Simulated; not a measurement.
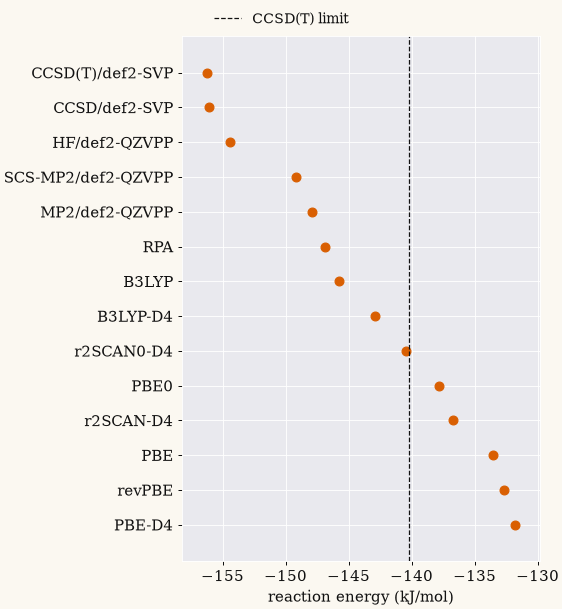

Electronic reaction energy of B₂SiNH₆Cl (B[SiH](Cl)BN) + GaNH₄ ([NH2][GaH2]) → GaBNH₅ (B[NH][GaH2]) + BSiNH₅Cl (NB[SiH2]Cl) (SMILES in brackets) at several levels (functionals in def2-TZVPP unless a basis is named), isolated molecules at PBE0-D4 triple-zeta geometries, minima by their frequencies, no zero-point or thermal terms. The line is frozen-core CCSD(T) at the basis limit (MP2 extrapolated from triple and quadruple zeta, plus CCSD(T) less MP2 in a smaller set). RPA holds a correlation term that converges slowly with the basis, so part of the distance to the limit is basis error. No dispersion term is added to B3LYP, PBE0, PBE and revPBE. The distance of CCSD(T)/def2-SVP, CCSD/def2-SVP, SCS-MP2/def2-QZVPP and MP2/def2-QZVPP to the limit includes basis error. The limit lies 4.6 kJ/mol from CCSD(T)/def2-TZVPP, so the line itself is uncertain by a part of that.

> Which level comes closest to the line (CCSD(T) limit), and which misses most?

Closest r2SCAN0-D4 (−140.5 kJ/mol), against −140.2 kJ/mol; farthest CCSD(T)/def2-SVP (−156.3 kJ/mol).

> Give the values.

```
             level  kJ/mol  less CCSD(T) limit
  CCSD(T)/def2-SVP  −156.3               −16.1
     CCSD/def2-SVP  −156.0               −15.9
     HF/def2-QZVPP  −154.4               −14.2
SCS-MP2/def2-QZVPP  −149.2                −9.0
    MP2/def2-QZVPP  −147.9                −7.7
               RPA  −146.9                −6.7
             B3LYP  −145.7                −5.5
          B3LYP-D4  −142.9                −2.7
        r2SCAN0-D4  −140.5                −0.3
              PBE0  −137.9                 2.3
         r2SCAN-D4  −136.7                 3.5
               PBE  −133.5                 6.6
            revPBE  −132.7                 7.5
            PBE-D4  −131.8                 8.4
     CCSD(T) limit  −140.2                 0.0
```

Caveats: no scalar relativity up to krypton; outer-core shells are correlated without core-valence functions, which makes the correlated values less sure; one conformer of each flexible molecule.
